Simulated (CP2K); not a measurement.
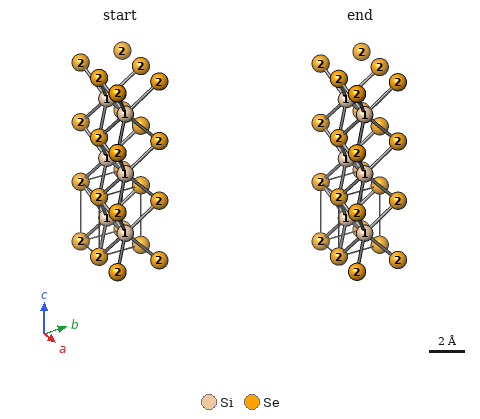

The structure of crystalline SiSe (a generated structure, set up in P-6m2) before (left) and after (right) a relaxation, at one scale.

A ball-and-stick model of the cell of the calculation, repeated 2 × 1 × 3 with one cell outlined, seen slightly off an axis.

The run lets cell and atoms move.

Level of theory: Kohn-Sham DFT of a periodic cell, PBEsol, GTH-PBE with UZH-TZVP basis (CP2K).

Input file:
```
&GLOBAL
  PROJECT sise_vcrelax
  RUN_TYPE CELL_OPT
  PRINT_LEVEL LOW
&END GLOBAL
&FORCE_EVAL
  METHOD QS
  STRESS_TENSOR ANALYTICAL
  &DFT
    BASIS_SET_FILE_NAME BASIS_MOLOPT_UZH
    POTENTIAL_FILE_NAME POTENTIAL_UZH
    &MGRID
      CUTOFF 450
      REL_CUTOFF 60
      NGRIDS 4
    &END MGRID
    &QS
      METHOD GPW
      EPS_DEFAULT 1.0E-10
      EXTRAPOLATION USE_PREV_P
    &END QS
    &KPOINTS
      SCHEME MONKHORST-PACK 7 7 6
      GAMMA_CENTERED T
    &END KPOINTS
    &SCF
      SCF_GUESS ATOMIC
      EPS_SCF 1.0E-6
      MAX_SCF 100
      ADDED_MOS 10
      CHOLESKY OFF
      EPS_EIGVAL 1.0E-7
      &DIAGONALIZATION ON
        ALGORITHM STANDARD
      &END DIAGONALIZATION
      &MIXING ON
        METHOD BROYDEN_MIXING
        ALPHA 0.4
        BETA 1.5
        NBUFFER 8
      &END MIXING
      &SMEAR ON
        METHOD FERMI_DIRAC
        ELECTRONIC_TEMPERATURE [K] 300.557
      &END SMEAR
    &END SCF
    &XC
      &XC_FUNCTIONAL
        &GGA_X_PBE_SOL
        &END GGA_X_PBE_SOL
        &GGA_C_PBE_SOL
        &END GGA_C_PBE_SOL
      &END XC_FUNCTIONAL
    &END XC
    &PRINT
      &KPOINTS ON
      &END KPOINTS
      &MULLIKEN ON
        &EACH
          CELL_OPT 0
        &END EACH
        ADD_LAST NUMERIC
      &END MULLIKEN
      &MO ON
        ENERGIES T
        OCCUPATION_NUMBERS T
        &EACH
          QS_SCF 0
          CELL_OPT 0
        &END EACH
        ADD_LAST NUMERIC
      &END MO
    &END PRINT
  &END DFT
  &SUBSYS
    &CELL
      A 3.5952000000 0.0000000000 0.0000000000
      B -1.7976000000 3.1135300000 0.0000000000
      C 0.0000000000 0.0000000000 3.5987300000
      PERIODIC XYZ
    &END CELL
    &COORD
      SCALED
      Si  0.6666700000 0.3333300000 0.5000000000
      Se  0.0000000000 0.0000000000 0.0000000000
    &END COORD
    &KIND Si
      BASIS_SET TZVP-MOLOPT-PBE-GTH-q4
      POTENTIAL GTH-PBE-q4
    &END KIND
    &KIND Se
      BASIS_SET TZVP-MOLOPT-PBE-GTH-q6
      POTENTIAL GTH-PBE-q6
    &END KIND
    &PRINT
      &ATOMIC_COORDINATES ON
      &END ATOMIC_COORDINATES
      &CELL ON
      &END CELL
    &END PRINT
  &END SUBSYS
  &PRINT
    &FORCES ON
    &END FORCES
    &STRESS_TENSOR ON
    &END STRESS_TENSOR
  &END PRINT
&END FORCE_EVAL
&MOTION
  &CELL_OPT
    OPTIMIZER BFGS
    MAX_ITER 40
    MAX_FORCE [eV*angstrom^-1] 0.02
    RMS_FORCE [eV*angstrom^-1] 0.02
    MAX_DR 1.0E-2
    RMS_DR 1.0E-2
    EXTERNAL_PRESSURE [bar] 0.0
    PRESSURE_TOLERANCE [bar] 500
    KEEP_SPACE_GROUP T
  &END CELL_OPT
  &PRINT
    &TRAJECTORY ON
    &END TRAJECTORY
    &CELL ON
    &END CELL
    &FORCES ON
    &END FORCES
    &STRESS ON
    &END STRESS
    &RESTART OFF
    &END RESTART
    &RESTART_HISTORY OFF
    &END RESTART_HISTORY
  &END PRINT
&END MOTION
```

Run as
```bash
OMP_NUM_THREADS=1 cp2k.psmp -i sise_vcrelax.inp -o sise_vcrelax.out
```

> Summarise the run.

The atoms keep their places relative to the cell (all moves are under 0.005 Å). Cell: a = b 3.595 → 3.548 Å (−1.3 %), c 3.599 → 3.577 Å (−0.6 %), γ 120.0° → 120.4°. Volume −3.6 %. Among the contacts that change: Si1–Se2 2.747 → 2.713 Å. Within 0.06 Å the space group is P-6m2 at the start and P-6m2 at the end; at a tighter tolerance small leftover displacements or strains of the cell lower it. The energy falls by 5.3 meV per atom in 9 geometry steps.

The PBEsol cell relaxation behind this (2 atoms in its input) took 2.1 min of wall time on one thread of Arm Neoverse V1. The host was shared with other jobs.
